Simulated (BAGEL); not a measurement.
# C4H6O (vinyl ether): HF/6-31G(d) (density fitting with cc-pvqz-jkfit, spherical functions)

Aim: the energy change on altering one bond length of C4H6O (vinyl ether) at HF/6-31G* (density fitting with cc-pvqz-jkfit, spherical functions), from 2 runs. 

The calculation is run with BAGEL 1.2.2.

1 further run of the same task is left out (set aside as unsound or not needed).

### Step 1. Starting point

C4H6O: 11 atoms, total charge 0, spin state singlet. SMILES: `C=COC=C`. The shape is that of a PBE0-D4/def2-TZVP optimisation. This is one conformer, not always the lowest.

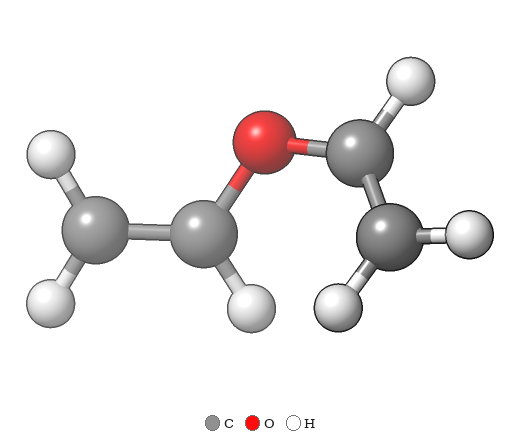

The structure, seen from a chosen angle (carbon grey, oxygen red, hydrogen white).

### Step 2. A single-point energy at HF/6-31G(d) (density fitting with cc-pvqz-jkfit, spherical functions)

input.json reads:

```json
{ "bagel" : [

{
  "title" : "molecule",
  "basis" : "6-31gs.json",
  "df_basis" : "cc-pvqz-jkfit",
  "angstrom" : true,
  "geometry" : [
    { "atom" : "C", "xyz" : [   -0.560150,    1.374220,    1.162160 ] },
    { "atom" : "C", "xyz" : [   -0.985810,    0.122900,    1.051000 ] },
    { "atom" : "O", "xyz" : [   -0.508650,   -0.834390,    0.217800 ] },
    { "atom" : "C", "xyz" : [    0.249700,   -0.441100,   -0.841770 ] },
    { "atom" : "C", "xyz" : [    1.205150,   -1.208700,   -1.336880 ] },
    { "atom" : "H", "xyz" : [    0.269950,    1.769030,    0.591660 ] },
    { "atom" : "H", "xyz" : [   -1.047570,    2.029340,    1.870310 ] },
    { "atom" : "H", "xyz" : [   -1.788200,   -0.277460,    1.659390 ] },
    { "atom" : "H", "xyz" : [   -0.031470,    0.518490,   -1.267840 ] },
    { "atom" : "H", "xyz" : [    1.463400,   -2.155000,   -0.878990 ] },
    { "atom" : "H", "xyz" : [    1.733670,   -0.897320,   -2.226850 ] }
  ]
},
{
  "title" : "hf"
},
{
  "title" : "print",
  "file" : "orbitals.molden",
  "orbitals" : true
}

]}
```

The basis set 6-31G* is read from a file made from the Basis Set Exchange's data (not shown).

Run with:

```sh
$ BAGEL_NUM_THREADS=1 BAGEL input.json > input.out
```

Standard output:

```text
* using 1 threads per process

  ===============================================================
  ===============================================================

  *** Geometry ***

  { "atom" : "C", "xyz" : [     -1.058530,      2.596899,      2.196164 ] },
  { "atom" : "C", "xyz" : [     -1.862911,      0.232247,      1.986102 ] },
  { "atom" : "O", "xyz" : [     -0.961209,     -1.576769,      0.411582 ] },
  { "atom" : "C", "xyz" : [      0.471865,     -0.833558,     -1.590715 ] },
  { "atom" : "C", "xyz" : [      2.277403,     -2.284112,     -2.526337 ] },
  { "atom" : "H", "xyz" : [      0.510132,      3.342982,      1.118075 ] },
  { "atom" : "H", "xyz" : [     -1.979620,      3.834897,      3.534374 ] },
  { "atom" : "H", "xyz" : [     -3.379208,     -0.524323,      3.135793 ] },
  { "atom" : "H", "xyz" : [     -0.059470,      0.979804,     -2.395870 ] },
  { "atom" : "H", "xyz" : [      2.765425,     -4.072360,     -1.661050 ] },
  { "atom" : "H", "xyz" : [      3.276161,     -1.695689,     -4.208137 ] },

  Number of auxiliary basis functions:      836

  Since a DF basis is specified, we compute 2- and 3-index integrals:
    o Being stored without compression. Storage requirement is 0.045 GB

  Number of basis functions:       82
  Number of electrons      :       38

    * METHOD: MOLECULE                             0.67

  *** RHF ***

  === Nuclear Repulsion ===
   162.3506665371

      * DIIS with orbital gradients will be used.

  === RHF iteration (6-31gs.json) ===
      0       -229.61268346          0.01634455           0.10
      1       -229.73530995          0.00722637           0.10
      2       -229.75701239          0.00218524           0.10
      3       -229.75937371          0.00052821           0.10
      4       -229.75953863          0.00014779           0.10
      5       -229.75955311          0.00004547           0.10
      6       -229.75955556          0.00002764           0.10
      7       -229.75955636          0.00000513           0.10
      8       -229.75955639          0.00000214           0.10
      9       -229.75955639          0.00000090           0.10
     10       -229.75955639          0.00000033           0.10
     11       -229.75955639          0.00000011           0.10
     12       -229.75955639          0.00000003           0.10
     13       -229.75955639          0.00000001           0.10
     14       -229.75955639          0.00000000           0.10
    * SCF iteration converged.

    * Permanent dipole moment:
           (    0.024096,    -0.385256,     0.056831) a.u.

    * METHOD: HF                                   1.75

    * METHOD: PRINT                                0.01

  ===============================================================
```

It took 2.6 s on 1 thread of Arm Neoverse V2, shared host; peak memory 0.17 GiB.

### Step 3. The distorted shape

input.json reads:

```json
{ "bagel": [

{
  "title": "molecule",
  "basis": "6-31gs.json",
  "df_basis": "cc-pvqz-jkfit",
  "angstrom": true,
  "geometry": [
    { "atom": "C", "xyz": [   -0.798743,    1.852891,    1.578783 ] },
    { "atom": "C", "xyz": [   -1.224403,    0.601571,    1.467623 ] },
    { "atom": "O", "xyz": [   -0.508650,   -0.834390,    0.217800 ] },
    { "atom": "C", "xyz": [    0.249700,   -0.441100,   -0.841770 ] },
    { "atom": "C", "xyz": [    1.205150,   -1.208700,   -1.336880 ] },
    { "atom": "H", "xyz": [    0.031357,    2.247701,    1.008283 ] },
    { "atom": "H", "xyz": [   -1.286163,    2.508011,    2.286933 ] },
    { "atom": "H", "xyz": [   -2.026793,    0.201211,    2.076013 ] },
    { "atom": "H", "xyz": [   -0.031470,    0.518490,   -1.267840 ] },
    { "atom": "H", "xyz": [    1.463400,   -2.155000,   -0.878990 ] },
    { "atom": "H", "xyz": [    1.733670,   -0.897320,   -2.226850 ] }
  ]
},
{ "title": "hf" },
{ "title": "print", "file": "orbitals.molden", "orbitals": true }

]}
```

The basis set 6-31G* is read from a file made from the Basis Set Exchange's data (not shown).

Run with:

```sh
$ BAGEL_NUM_THREADS=1 BAGEL input.json > input.out
```

Standard output:

```text
* using 1 threads per process

  ===============================================================
  ===============================================================

  *** Geometry ***

  { "atom" : "C", "xyz" : [     -1.509406,      3.501457,      2.983467 ] },
  { "atom" : "C", "xyz" : [     -2.313786,      1.136804,      2.773406 ] },
  { "atom" : "O", "xyz" : [     -0.961209,     -1.576769,      0.411582 ] },
  { "atom" : "C", "xyz" : [      0.471865,     -0.833558,     -1.590715 ] },
  { "atom" : "C", "xyz" : [      2.277403,     -2.284112,     -2.526337 ] },
  { "atom" : "H", "xyz" : [      0.059256,      4.247539,      1.905379 ] },
  { "atom" : "H", "xyz" : [     -2.430496,      4.739454,      4.321677 ] },
  { "atom" : "H", "xyz" : [     -3.830084,      0.380234,      3.923096 ] },
  { "atom" : "H", "xyz" : [     -0.059470,      0.979804,     -2.395870 ] },
  { "atom" : "H", "xyz" : [      2.765425,     -4.072360,     -1.661050 ] },
  { "atom" : "H", "xyz" : [      3.276161,     -1.695689,     -4.208137 ] },

  Number of auxiliary basis functions:      836

  Since a DF basis is specified, we compute 2- and 3-index integrals:
    o Being stored without compression. Storage requirement is 0.045 GB

  Number of basis functions:       82
  Number of electrons      :       38

    * METHOD: MOLECULE                             0.67

  *** RHF ***

  === Nuclear Repulsion ===
   146.7745419494

      * DIIS with orbital gradients will be used.

  === RHF iteration (6-31gs.json) ===
      0       -229.39070646          0.01996853           0.10
      1       -229.49813048          0.01661110           0.10
      2       -229.62483087          0.00307938           0.10
      3       -229.63097493          0.00094545           0.10
      4       -229.63173693          0.00031198           0.10
      5       -229.63185579          0.00012522           0.10
      6       -229.63187776          0.00006480           0.10
      7       -229.63188438          0.00001771           0.10
      8       -229.63188486          0.00000805           0.10
      9       -229.63188494          0.00000503           0.10
     10       -229.63188498          0.00000175           0.10
     11       -229.63188498          0.00000086           0.10
     12       -229.63188498          0.00000025           0.10
     13       -229.63188498          0.00000012           0.10
     14       -229.63188498          0.00000006           0.10
     15       -229.63188498          0.00000004           0.10
     16       -229.63188498          0.00000003           0.10
     17       -229.63188498          0.00000001           0.10
     18       -229.63188498          0.00000001           0.10
    * SCF iteration converged.

    * Permanent dipole moment:
           (    0.394642,    -1.370118,    -0.695077) a.u.

    * METHOD: HF                                   2.17

    * METHOD: PRINT                                0.01

  ===============================================================
```

It took 3.3 s on 1 thread of Arm Neoverse V2, shared host; peak memory 0.17 GiB.

### Step 4. Summary of results

At HF/6-31G* (density fitting with cc-pvqz-jkfit, spherical functions):

| quantity | value |
| --- | --- |
| first shape: total energy | -229.75956 Eh |
| first shape: dipole moment | 0.99 D |
| first shape: HOMO energy | -9.06 eV |
| first shape: LUMO energy | 4.71 eV |
| first shape: HOMO–LUMO gap | 13.78 eV |
| distorted shape: total energy | -229.63188 Eh |
| distorted shape: dipole moment | 4.03 D |
| distorted shape: HOMO energy | -8.60 eV |
| distorted shape: LUMO energy | 2.17 eV |
| distorted shape: HOMO–LUMO gap | 10.76 eV |
| energy change with the C2–O3 bond stretched from 1.356 to 2.034 Å | 3.474 eV |

In words: With the C2–O3 bond stretched from 1.356 to 2.034 Å the energy rises by 3.47 eV (335 kJ/mol). The first shape isn't relaxed at this level, so the change isn't measured from a minimum.
